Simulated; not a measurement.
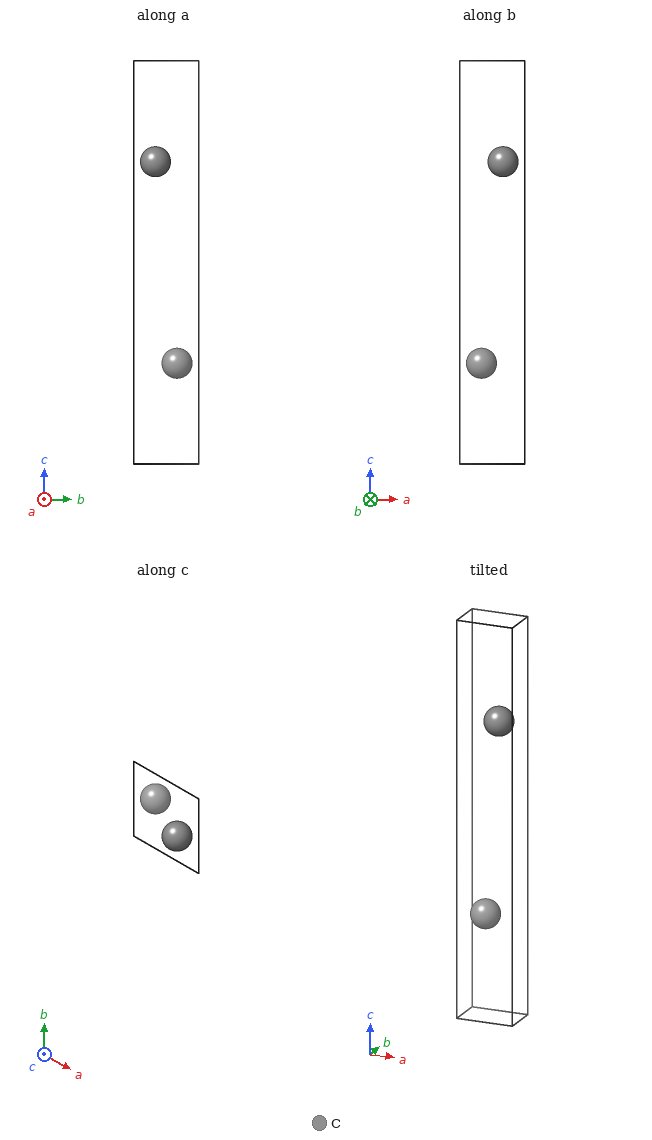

A ball-and-stick picture of a crystal structure, seen along the a axis, along the b axis, along the c axis and slightly off an axis. The lines enclose the conventional unit cell; boundary atoms appear with their images.

Lattice parameters: a = 1.705 Å, b = 1.705 Å, c = 9.211 Å, α = 90.00°, β = 90.00°, γ = 120.00°. Put a along x and b in the xy plane.

Q: Record the structure as a POSCAR file.

A:
```
C
1.0
     1.705    0.000    0.000
    -0.853    1.477    0.000
     0.000    0.000    9.211
C
2
Direct
  0.3333 0.6667 0.2500
  0.6667 0.3333 0.7500
```

Its origin is a structure type filled with this element by a generator (whether the element takes this form wasn't checked). Earlier steps of the study may have refined or changed the cell and positions. A calculation with the program used it as input.

At this level of theory the cell isn't at rest (compressed, at 4 GPa), so its distances can differ from those at equilibrium, the more so the softer the solid.

Timing: the revPBE equation of state behind this (2 atoms in its input) needed 0.64 s on 2 threads (processor not recorded). The program was a development build.
